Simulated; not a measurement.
## Electronic structure of F2GeH2 in real space

```xyz
5

Ge   -0.0332    0.0581    0.0477
H     0.0334   -0.0576    1.5861
F     1.6040    0.0044   -0.5637
H    -0.7360    1.2756   -0.5912
F    -0.8052   -1.3865   -0.5640
```

These are results of an electronic-structure code, RKS PBE/def2-SVP, not measurements.

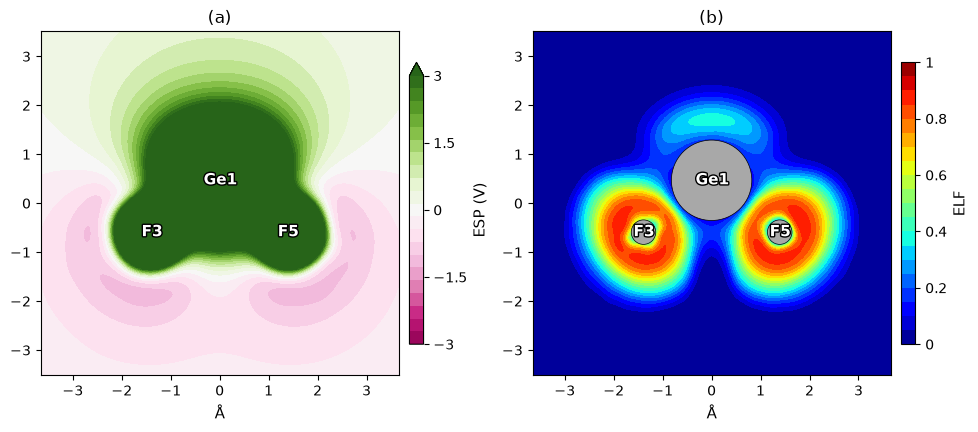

Figure 1. (a) molecular electrostatic potential; (b) electron localisation function on the plane of atoms F3, Ge1 and F5. Grey discs cover the atomic cores in the ELF map.

Interpret the plot.

Answer.
- Atoms in the plane: Ge and F.
- Ge–F (1.75 Å): the ELF peaks at about 0.80 in the valence shell of F, 0.5 Å from its nucleus, and is about 0.25 at the midpoint.
- The ELF also peaks beside F3 and F5, away from the bonds: lone-pair regions.
- In this plane, outside the dense part of the molecule, the potential is most negative (−1.1 V) near F3 and F5.

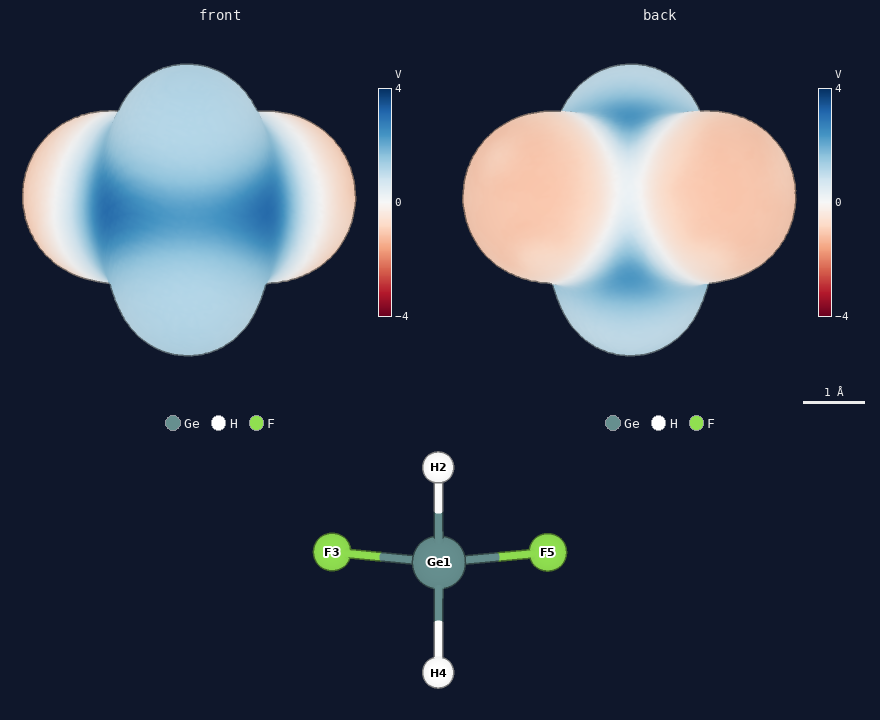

Figure 2. The molecular electrostatic potential painted on the density surface at 0.004 e/bohr³, seen from the front and from behind; red is negative and blue positive. The bare structure is drawn below in the same view.

Describe the electrostatic potential map.

Answer. The most negative region (about −1.1 V) lies over F3 and F5, the most positive (about +3.0 V) over Ge1.

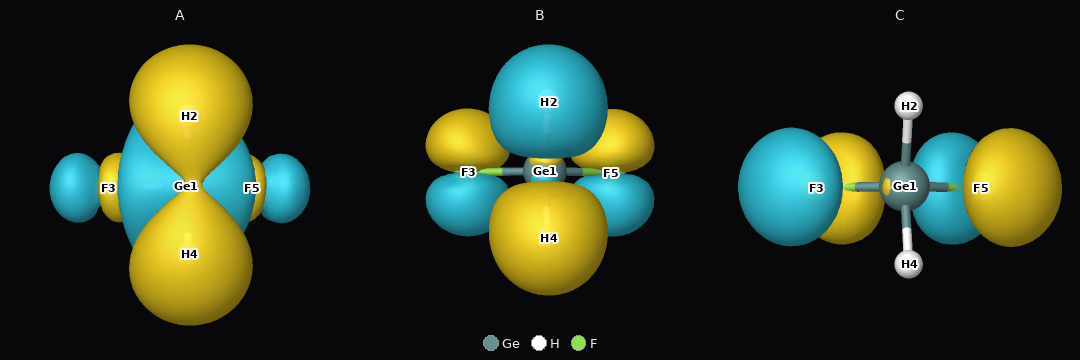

Figure 3. Three frontier orbitals at ±0.08 Å⁻³ᐟ² (yellow and cyan are the two phases), in no order.

Order the three orbitals by energy and name them.

Answer. C is the HOMO−1 (−8.97 eV). Its weight (Hirshfeld) is mainly on F3 (about 45 %) and F5 (about 45 %); largely a combination of lone pairs on F3 and F5. B is the HOMO (−8.23 eV). It lies mainly on F3 (about 25 %), F5 (about 25 %), Ge1 (about 20 %), H2 (about 15 %) and H4 (about 15 %). A is the LUMO (−0.67 eV). It lies mainly on Ge1 (about 45 %), F3 (about 15 %), F5 (about 15 %), H2 (about 15 %) and H4 (about 15 %).

What is the HOMO–LUMO gap?

Answer. 7.56 eV between the orbital energies.

The PBE/def2-SVP relaxation behind this (5 atoms in its input) took 8.6 s of wall time on one thread of AMD EPYC 7R43 (Zen 3), with a peak memory of 0.13 GiB. Launch command: `dft run input.yaml --threads 1 --pin off --max-ram 2048MiB --backend cpu --events-out ev --progress --plain --runs-dir out`. The host was shared, and the program was a development build.
